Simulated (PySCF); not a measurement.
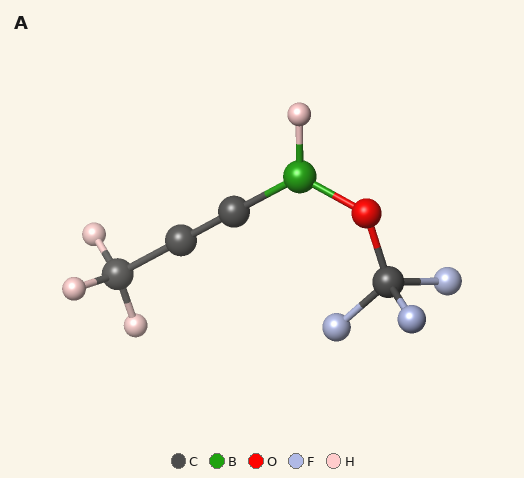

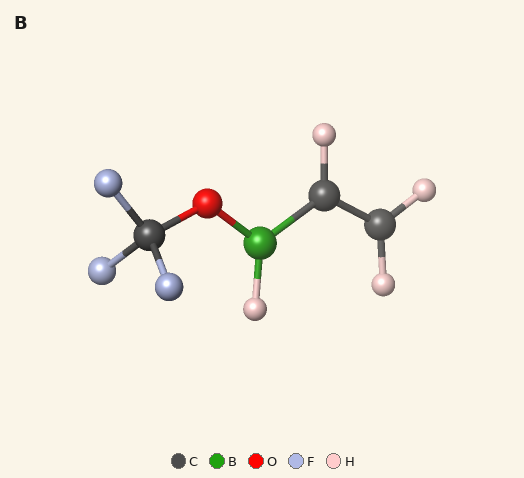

Two related species, optimised with GFN2-xTB; properties computed with PySCF 2.14.0. Both: charge 0, singlet.

Question. What are A and B?

Answer. A is C4H4BF3O (CC#CBOC(F)(F)F), B is C3H4BF3O (C=CBOC(F)(F)F).

Compare them. With CAM-B3LYP/def2-SVPD: dipole moment (D), HOMO–LUMO gap (eV), HOMO energy (Kohn–Sham orbital) (eV), lowest vertical singlet excitation (eV), mean static polarisability (bohr³). With GFN2-xTB: mean B–C length (Å), mean B–H length (Å), mean B–O length (Å).

```tsv
quantity	A	B
dipole moment (D)	3.47	2.95
HOMO–LUMO gap (eV)	8.72	9.14
HOMO energy (Kohn–Sham orbital) (eV)	−9.46	−10.04
lowest vertical singlet excitation (eV)	4.53	5.90
mean static polarisability (bohr³)	68.4	58.5
mean B–C length (Å)	1.501	1.545
mean B–H length (Å)	1.170	1.174
mean B–O length (Å)	1.371	1.374
```

Each is one conformer, and no frequency run is at hand to confirm it as a minimum.

The geometry is semi-empirical. Around B such bond lengths and angles can be off by a tenth of an ångström or more and by several degrees, and values that hang on the shape move with them.

Timing: of two timed runs behind this (TDDFT CAM-B3LYP/def2-SVPD; inputs of 12 to 13 atoms), the shorter took 47 s of wall time and the longer 56 s, on one thread of Arm Neoverse V1. The hosts were shared with other jobs.
